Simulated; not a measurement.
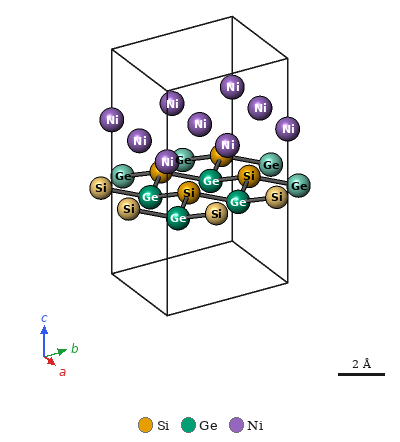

The structure (ball-and-stick view of the 2 × 2 repeat of the cell, with the vacuum cut short, seen slightly off an axis; neighbours outside the cell are drawn fainter). An atom can appear more than once, as a periodic image.

Single-point calculation of NiGeSi (part 1 of 2)

- system: NiGeSi (slab, 3 atoms in the cell)
- method: DFT PBE+D3(BJ), scalar-relativistic, plane waves, PAW, PAW set soft_1, spin-polarised

Figures and captions count atoms from 1; the log counts them from 0 in places.

What the program printed:
```
Engine: dft, aarch64-unknown-linux-gnu
Pseudopotentials: kind: paw
Pseudopotential: Si, paw, valence charge 4, recommended cutoff 420 eV (normal), [file]
Pseudopotential: Ge, paw, valence charge 14, recommended cutoff 420 eV (normal), [file]
Pseudopotential: Ni, paw, valence charge 18, recommended cutoff 420 eV (normal), [file]
Functional definition: PBE
  parameter kappa = 0.804
  parameter beta = 0.06672455060314922
  exchange = pbe_x(kappa = kappa, mu = beta*pi^2/3)
  correlation = pbe_c(beta = beta)
Crystal: 3 atoms, lattice volume = 234.134 Å³
Basis set: ecut = 420 eV, 4583 PW (Γ), exchange–correlation on 54×54×240 points (8 copies of the dense FFT grid, shifted against one another)
Bands: 23, of which v1, the nominal top of the filled ones, is band 18 counted from 1 (17 counted from 0)
Symmetry: 6 space group operations
k-points: 12 of 81 (time reversal used)
Non-local potential: Si, projectors of the file, l = 0: 2, l = 1: 2, l = 2: 1
Non-local potential: Ge, projectors of the file, l = 0: 2, l = 1: 2, l = 2: 3, l = 3: 1
Non-local potential: Ni, projectors of the file, l = 0: 3, l = 1: 2, l = 2: 3, l = 3: 1
PAW form: soft (Blöchl's): semilocal exchange-correlation on the pseudo side does not see the compensation charge
PAW one-centre angular grid: Si, 110 points (default); XC on 64 Gauss nodes
PAW one-centre angular grid: Ge, 590 points (default); XC on 64 Gauss nodes
PAW one-centre angular grid: Ni, 590 points (default); XC on 64 Gauss nodes
Initial density: superposition of atomic densities (neutral atoms: chi_scale 0, normalization atom)
Starting moments: Σ|m| = 2 μB on 1 of 3 sites
Initial wavefunctions: pseudopotential atomic-orbital guess
Functional: x = pbe(κ = 0.804, μ = 0.2195149727645171), c = pbe(β = 0.06672455060314922)
SCF iter   1: F=—  HF=-10765.890736 eV  |F-HF|=—  |Δ(HF+E_count)|=         —  Δρ=4.46e-2 (↑1.03e-2 ↓4.46e-2)  dr2=3.36e0  dr2_m=1.24e0  M=1.224 μB ∫|m|=1.267 μB  β_m=0.77  ethr=3.10e-3  p=0.000 e·Å  D=4.14e-6 V/Å  ΔV_dip=-0.00 eV  dr2_dipole=4.62e-4  V_vac-E_F(+/−)=5.69/5.69 eV  ⟨swp⟩=8.3  Hψ=3079  notcnv=0
Mixer restart at iter 1: flushing history
efield: sawtooth ramp at fractional position 0.7955 (placed from the atoms, in the widest stretch of the axis that holds none; the zero of the levels goes with the place), width 0.0400; the density the first Hamiltonian is built on has a dipole p = 0.000 e·Å; the dipole correction subtracts the counter field D = 4.14e-6 V/Å, which shifts the + side's vacuum level by -0.00 eV against the − side's; the planar-averaged density in the ramp window peaks in size at 6.4e-6 e/Å³
preconditioner: auto → LDOS  [metal: Δε(μ)=0.033 eV  Ē_g=5.394 eV  σ=0.100 eV  W_gap=0.18  n_scr=40 (ndim 8)  ℏωp=10.3 eV  f_vac=0.606  D(μ)=10.26/eV (n_scr^D=80)]
spin=Collinear: LDOS preconditioning applied to the charge; magnetization (m = ρ↑ − ρ↓) channel mixes plain (no charge-response kernel on spin).
SCF iter   2: F=—  HF=-10766.115234 eV  |F-HF|=—  |Δ(HF+E_count)|=   2.24e-1  Δρ=1.23e-2 (↑6.53e-3 ↓1.23e-2)  dr2=8.04e-1  dr2_m=3.49e-2  M=1.251 μB ∫|m|=1.322 μB  β_m=0.37  ethr=3.10e-3  p=0.000 e·Å  D=2.96e-4 V/Å  ΔV_dip=-0.01 eV  dr2_dipole=7.08e-4  V_vac-E_F(+/−)=5.35/5.35 eV  ⟨swp⟩=2.0  Hψ=1144  notcnv=0  defer=3
density mixer auto → msr1: a metal under ldos (density of states about μ 2.42 of a free-electron gas's, 40 screened modes)
SCF iter   3: F=—  HF=-10766.544035 eV  |F-HF|=—  |Δ(HF+E_count)|=   4.29e-1  Δρ=3.67e-3 (↑3.67e-3 ↓3.04e-3)  dr2=1.24e-1  dr2_m=2.59e-3  M=1.191 μB ∫|m|=1.271 μB  β_m=0.69  ethr=2.23e-3  p=-0.010 e·Å  D=-7.48e-3 V/Å  ΔV_dip=0.13 eV  dr2_dipole=3.63e-4  V_vac-E_F(+/−)=5.02/4.89 eV  ⟨swp⟩=2.5  Hψ=922  notcnv=0  defer=3
SCF iter   4: F=—  HF=-10766.911493 eV  |F-HF|=—  |Δ(HF+E_count)|=   3.67e-1  Δρ=4.29e-3 (↑3.15e-3 ↓4.29e-3)  dr2=1.10e-2  dr2_m=2.83e-2  M=0.957 μB ∫|m|=1.053 μB  β_m=0.84  ethr=3.44e-4  p=-0.024 e·Å  D=-1.86e-2 V/Å  ΔV_dip=0.33 eV  dr2_dipole=3.08e-3  V_vac-E_F(+/−)=4.65/4.32 eV  ⟨swp⟩=3.0  Hψ=1144  notcnv=0  defer=3
SCF iter   5: F=—  HF=-10766.929099 eV  |F-HF|=—  |Δ(HF+E_count)|=   1.76e-2  Δρ=2.59e-3 (↑1.29e-3 ↓2.59e-3)  dr2=4.28e-3  dr2_m=7.49e-3  M=0.826 μB ∫|m|=0.944 μB  β_m=0.92  ethr=3.04e-5  p=-0.016 e·Å  D=-1.25e-2 V/Å  ΔV_dip=0.22 eV  dr2_dipole=1.10e-4  V_vac-E_F(+/−)=4.48/4.26 eV  ⟨swp⟩=2.0  Hψ=1026  notcnv=0  defer=4
SCF iter   6: F=—  HF=-10766.930139 eV  |F-HF|=—  |Δ(HF+E_count)|=   1.04e-3  Δρ=1.38e-3 (↑8.22e-4 ↓1.38e-3)  dr2=1.05e-3  dr2_m=2.42e-3  M=0.802 μB ∫|m|=0.924 μB  β_m=0.96  ethr=1.19e-5  p=-0.010 e·Å  D=-7.39e-3 V/Å  ΔV_dip=0.13 eV  dr2_dipole=3.18e-5  V_vac-E_F(+/−)=4.41/4.28 eV  ⟨swp⟩=2.2  Hψ=1018  notcnv=0  defer=4
SCF iter   7: F=—  HF=-10766.931469 eV  |F-HF|=—  |Δ(HF+E_count)|=   1.33e-3  Δρ=1.25e-3 (↑3.40e-4 ↓1.25e-3)  dr2=1.35e-3  dr2_m=1.30e-3  M=0.844 μB ∫|m|=0.953 μB  β_m=0.98  ethr=2.91e-6  p=-0.010 e·Å  D=-7.45e-3 V/Å  ΔV_dip=0.13 eV  dr2_dipole=9.50e-5  V_vac-E_F(+/−)=4.42/4.29 eV  ⟨swp⟩=2.0  Hψ=752  notcnv=0  defer=4
SCF iter   8: F=—  HF=-10766.932320 eV  |F-HF|=—  |Δ(HF+E_count)|=   8.50e-4  Δρ=5.60e-4 (↑1.60e-4 ↓5.60e-4)  dr2=7.03e-4  dr2_m=1.52e-4  M=0.882 μB ∫|m|=0.978 μB  β_m=0.99  ethr=2.91e-6  p=-0.009 e·Å  D=-6.93e-3 V/Å  ΔV_dip=0.12 eV  dr2_dipole=1.51e-4  V_vac-E_F(+/−)=4.44/4.32 eV  ⟨swp⟩=2.0  Hψ=852  notcnv=0  defer=4
SCF iter   9: F=—  HF=-10766.932852 eV  |F-HF|=—  |Δ(HF+E_count)|=   5.33e-4  Δρ=4.52e-4 (↑3.63e-4 ↓4.52e-4)  dr2=3.41e-4  dr2_m=1.82e-4  M=0.923 μB ∫|m|=1.003 μB  β_m=0.80  ethr=1.95e-6  p=-0.004 e·Å  D=-3.25e-3 V/Å  ΔV_dip=0.06 eV  dr2_dipole=1.83e-5  V_vac-E_F(+/−)=4.40/4.34 eV  ⟨swp⟩=2.4  Hψ=1115  notcnv=0  defer=4
SCF iter  10: F=—  HF=-10766.932873 eV  |F-HF|=—  |Δ(HF+E_count)|=   2.02e-5  Δρ=2.54e-4 (↑1.24e-4 ↓2.54e-4)  dr2=3.36e-5  dr2_m=5.72e-5  M=0.922 μB ∫|m|=1.003 μB  β_m=0.90  ethr=9.47e-7  p=-0.005 e·Å  D=-3.50e-3 V/Å  ΔV_dip=0.06 eV  dr2_dipole=4.02e-6  V_vac-E_F(+/−)=4.40/4.34 eV  ⟨swp⟩=2.0  Hψ=957  notcnv=0  defer=4
SCF iter  11: F=—  HF=-10766.932950 eV  |F-HF|=—  |Δ(HF+E_count)|=   7.73e-5  Δρ=1.16e-4 (↑2.76e-5 ↓1.16e-4)  dr2=1.88e-5  dr2_m=7.48e-6  M=0.913 μB ∫|m|=0.999 μB  β_m=0.78  ethr=9.34e-8  p=-0.005 e·Å  D=-4.00e-3 V/Å  ΔV_dip=0.07 eV  dr2_dipole=1.16e-6  V_vac-E_F(+/−)=4.40/4.33 eV  ⟨swp⟩=2.0  Hψ=999  notcnv=0  defer=4
SCF iter  12: F=—  HF=-10766.932960 eV  |F-HF|=—  |Δ(HF+E_count)|=   9.89e-6  Δρ=2.24e-5 (↑1.34e-5 ↓2.24e-5)  dr2=1.06e-6  dr2_m=2.74e-7  M=0.919 μB ∫|m|=1.002 μB  β_m=0.89  ethr=5.22e-8  p=-0.005 e·Å  D=-3.58e-3 V/Å  ΔV_dip=0.06 eV  dr2_dipole=3.36e-8  V_vac-E_F(+/−)=4.40/4.33 eV  ⟨swp⟩=2.0  Hψ=982  notcnv=0  defer=4
SCF iter  13: F=—  HF=-10766.932961 eV  |F-HF|=—  |Δ(HF+E_count)|=   1.30e-6  Δρ=1.56e-5 (↑8.73e-6 ↓1.56e-5)  dr2=6.43e-7  dr2_m=7.30e-8  M=0.921 μB ∫|m|=1.004 μB  β_m=0.81  ethr=2.95e-9  p=-0.004 e·Å  D=-3.38e-3 V/Å  ΔV_dip=0.06 eV  dr2_dipole=2.12e-9  V_vac-E_F(+/−)=4.39/4.34 eV  ⟨swp⟩=2.2  Hψ=1002  notcnv=0  defer=4
SCF iter  14: F=—  HF=-10766.932961 eV  |F-HF|=—  |Δ(HF+E_count)|=   2.10e-7  Δρ=6.12e-6 (↑4.87e-6 ↓6.12e-6)  dr2=1.01e-7  dr2_m=2.05e-8  M=0.921 μB ∫|m|=1.004 μB  β_m=0.85  ethr=1.79e-9  p=-0.004 e·Å  D=-3.36e-3 V/Å  ΔV_dip=0.06 eV  dr2_dipole=7.41e-11  V_vac-E_F(+/−)=4.39/4.34 eV  ⟨swp⟩=2.0  Hψ=890  notcnv=0  defer=4
SCF iter  15: F=—  HF=-10766.932961 eV  |F-HF|=—  |Δ(HF+E_count)|=   3.51e-8  Δρ=2.60e-6 (↑7.55e-7 ↓2.60e-6)  dr2=1.07e-8  dr2_m=3.79e-9  M=0.921 μB ∫|m|=1.004 μB  β_m=0.85  ethr=2.81e-10  p=-0.004 e·Å  D=-3.39e-3 V/Å  ΔV_dip=0.06 eV  dr2_dipole=5.10e-11  V_vac-E_F(+/−)=4.39/4.33 eV  ⟨swp⟩=2.0  Hψ=991  notcnv=0  defer=4
SCF iter  16: F=—  HF=-10766.932961 eV  |F-HF|=—  |Δ(HF+E_count)|=   9.36e-9  Δρ=2.63e-6 (↑5.65e-7 ↓2.63e-6)  dr2=1.10e-8  dr2_m=5.15e-9  M=0.921 μB ∫|m|=1.004 μB  β_m=0.93  ethr=2.97e-11  p=-0.004 e·Å  D=-3.38e-3 V/Å  ΔV_dip=0.06 eV  dr2_dipole=4.37e-10  V_vac-E_F(+/−)=4.39/4.33 eV  ⟨swp⟩=7.3  Hψ=3563  notcnv=0
SCF iter  17: F=-10766.932961 eV  HF=-10766.932961 eV  |F-HF|=6.55e-10  |Δ(HF+E_count)|=  7.51e-10  Δρ=8.86e-7 (↑1.81e-7 ↓8.86e-7)  dr2=7.21e-10  dr2_m=3.88e-10  M=0.921 μB ∫|m|=1.004 μB  ethr=2.97e-11  p=-0.004 e·Å  D=-3.38e-3 V/Å  ΔV_dip=0.06 eV  dr2_dipole=5.32e-12  V_vac-E_F(+/−)=4.39/4.33 eV  ⟨swp⟩=7.5  Hψ=2998  notcnv=0
SCF 1 converged in 17 iterations: F = -10766.932961 eV  dr2 = 7.21e-10
  greatest PAW one-centre occupation: 1.002 electrons in one spin orbital (limit 2), on the Ni atom at site 2 (counted from 0), in its partial waves of l = 1
Symmetry: 2 space group operations
k-points: 25 of 81 (time reversal used)
Initial density: read from a saved state, or passed on in memory by an earlier SCF of this step, an earlier step, the calling program or the single point that the run made first
Starting moments: Σ|m| = 2 μB on 1 of 3 sites; this step starts from the density that it was given
Initial wavefunctions: those read from a saved state, or passed on in memory by an earlier step or the calling program
iter 1 solved again at ethr=2.00e-12 eV; its pass at ethr=2.78e-6 eV (dr2=7.21e-10 eV) is discarded
SCF iter   1: F=—  HF=-10766.932961 eV  |F-HF|=—  |Δ(HF+E_count)|=         —  Δρ=8.86e-7 (↑1.81e-7 ↓8.86e-7)  dr2=7.21e-10  dr2_m=3.88e-10  M=0.921 μB ∫|m|=1.004 μB  ethr=2.00e-12  p=-0.004 e·Å  D=-3.38e-3 V/Å  ΔV_dip=0.06 eV  dr2_dipole=5.32e-12  V_vac-E_F(+/−)=4.39/4.33 eV  ⟨swp⟩=1.0  Hψ=7023  notcnv=0
efield: sawtooth ramp at fractional position 0.7955 (kept from the solve that this one continues, or follows in the run), width 0.0400; the density the first Hamiltonian is built on has a dipole p = -0.004 e·Å; the dipole correction subtracts the counter field D = -3.38e-3 V/Å, which shifts the + side's vacuum level by +0.06 eV against the − side's; the planar-averaged density in the ramp window peaks in size at 4.4e-6 e/Å³
preconditioner: auto → LDOS  [metal: Δε(μ)=0.007 eV  Ē_g=5.271 eV  σ=0.100 eV  W_gap=0.04  n_scr=40 (ndim 8)  ℏωp=10.3 eV  f_vac=0.619  D(μ)=7.57/eV (n_scr^D=66)]
spin=Collinear: LDOS preconditioning applied to the charge; magnetization (m = ρ↑ − ρ↓) channel mixes plain (no charge-response kernel on spin).
SCF iter   2: F=—  HF=-10766.935100 eV  |F-HF|=—  |Δ(HF+E_count)|=   2.14e-3  Δρ=2.77e-4 (↑2.21e-4 ↓2.77e-4)  dr2=2.24e-4  dr2_m=4.79e-5  M=0.938 μB ∫|m|=1.015 μB  ethr=2.78e-6  p=-0.005 e·Å  D=-3.90e-3 V/Å  ΔV_dip=0.07 eV  dr2_dipole=1.31e-7  V_vac-E_F(+/−)=4.41/4.34 eV  ⟨swp⟩=1.0  Hψ=6303  notcnv=0
SCF iter   3: F=—  HF=-10766.935519 eV  |F-HF|=—  |Δ(HF+E_count)|=   4.20e-4  Δρ=1.53e-4 (↑4.15e-5 ↓1.53e-4)  dr2=4.88e-5  dr2_m=8.33e-6  M=0.964 μB ∫|m|=1.036 μB  ethr=1.06e-6  p=-0.005 e·Å  D=-4.00e-3 V/Å  ΔV_dip=0.07 eV  dr2_dipole=8.97e-7  V_vac-E_F(+/−)=4.41/4.34 eV  ⟨swp⟩=1.4  Hψ=3089  notcnv=0
SCF iter   4: F=—  HF=-10766.935519 eV  |F-HF|=—  |Δ(HF+E_count)|=   6.17e-7  Δρ=9.72e-5 (↑1.58e-5 ↓9.72e-5)  dr2=2.41e-5  dr2_m=3.93e-6  M=0.959 μB ∫|m|=1.031 μB  ethr=2.23e-7  p=-0.005 e·Å  D=-4.03e-3 V/Å  ΔV_dip=0.07 eV  dr2_dipole=1.43e-6  V_vac-E_F(+/−)=4.42/4.34 eV  ⟨swp⟩=1.0  Hψ=2500  notcnv=0
SCF iter   5: F=—  HF=-10766.935518 eV  |F-HF|=—  |Δ(HF+E_count)|=   1.01e-6  Δρ=2.01e-5 (↑3.96e-6 ↓2.01e-5)  dr2=1.22e-6  dr2_m=1.53e-7  M=0.961 μB ∫|m|=1.033 μB  ethr=9.81e-8  p=-0.005 e·Å  D=-4.06e-3 V/Å  ΔV_dip=0.07 eV  dr2_dipole=1.31e-7  V_vac-E_F(+/−)=4.41/4.34 eV  ⟨swp⟩=1.0  Hψ=2500  notcnv=0
SCF iter   6: F=-10766.935518 eV  HF=-10766.935518 eV  |F-HF|=1.26e-8  |Δ(HF+E_count)|=   1.78e-8  Δρ=2.05e-6 (↑5.69e-7 ↓2.05e-6)  dr2=1.52e-8  dr2_m=2.82e-9  M=0.960 μB ∫|m|=1.033 μB  ethr=2.78e-10  p=-0.005 e·Å  D=-4.05e-3 V/Å  ΔV_dip=0.07 eV  dr2_dipole=9.76e-10  V_vac-E_F(+/−)=4.42/4.34 eV  ⟨swp⟩=1.5  Hψ=2527  notcnv=0
SCF iter   7: F=-10766.935518 eV  HF=-10766.935518 eV  |F-HF|=1.26e-8  |Δ(HF+E_count)|=  3.66e-10  Δρ=2.05e-6 (↑5.78e-7 ↓2.05e-6)  dr2=1.51e-8  dr2_m=2.83e-9  M=0.960 μB ∫|m|=1.033 μB  ethr=4.23e-11  p=-0.005 e·Å  D=-4.05e-3 V/Å  ΔV_dip=0.07 eV  dr2_dipole=1.01e-9  V_vac-E_F(+/−)=4.42/4.34 eV  ⟨swp⟩=1.0  Hψ=3465  notcnv=0
SCF 2 converged in 7 iterations: F = -10766.935518 eV  dr2 = 1.51e-8
iter 1 solved again at ethr=4.12e-11 eV; its pass at ethr=3.10e-3 eV (dr2=1.48e-8 eV) is discarded
SCF iter   1: F=—  HF=-10766.935518 eV  |F-HF|=—  |Δ(HF+E_count)|=         —  Δρ=2.04e-6 (↑5.76e-7 ↓2.04e-6)  dr2=1.50e-8  dr2_m=2.83e-9  M=0.960 μB ∫|m|=1.033 μB  β_m=1.20  ethr=4.12e-11  p=-0.005 e·Å  D=-4.05e-3 V/Å  ΔV_dip=0.07 eV  dr2_dipole=1.01e-9  V_vac-E_F(+/−)=4.42/4.34 eV  ⟨swp⟩=1.2  Hψ=5637  notcnv=0
efield: sawtooth ramp at fractional position 0.7955 (kept from the solve that this one continues, or follows in the run), width 0.0400; the density the first Hamiltonian is built on has a dipole p = -0.005 e·Å; the dipole correction subtracts the counter field D = -4.05e-3 V/Å, which shifts the + side's vacuum level by +0.07 eV against the − side's; the planar-averaged density in the ramp window peaks in size at 4.3e-6 e/Å³
preconditioner: auto → LDOS  [metal: Δε(μ)=0.008 eV  Ē_g=5.289 eV  σ=0.100 eV  W_gap=0.05  n_scr=40 (ndim 8)  ℏωp=10.3 eV  f_vac=0.618  D(μ)=6.86/eV (n_scr^D=54)]
spin=Collinear: LDOS preconditioning applied to the charge; magnetization (m = ρ↑ − ρ↓) channel mixes plain (no charge-response kernel on spin).
SCF iter   2: F=-10766.935517 eV  HF=-10766.935518 eV  |F-HF|=2.23e-8  |Δ(HF+E_count)|=  3.37e-10  Δρ=2.71e-6 (↑8.88e-7 ↓2.71e-6)  dr2=2.74e-8  dr2_m=1.99e-9  M=0.960 μB ∫|m|=1.033 μB  ethr=4.12e-11  p=-0.005 e·Å  D=-4.05e-3 V/Å  ΔV_dip=0.07 eV  dr2_dipole=2.22e-9  V_vac-E_F(+/−)=4.42/4.34 eV  ⟨swp⟩=8.8  Hψ=6648  notcnv=0
SCF 3 converged in 2 iterations: F = -10766.935517 eV  dr2 = 2.74e-8
Symmetry: 1 space group operations
```

The PBE+D3(BJ) single point behind this (3 atoms in its input) took 2.9 min on one thread of Arm Neoverse V2, with a peak memory of 1.1 GiB. Command: `dft run input.yaml --threads 1 --pin off --max-ram 3072MiB --backend cpu --events-out ev --progress --plain --runs-dir out`. The host was shared, and the program was a development build.
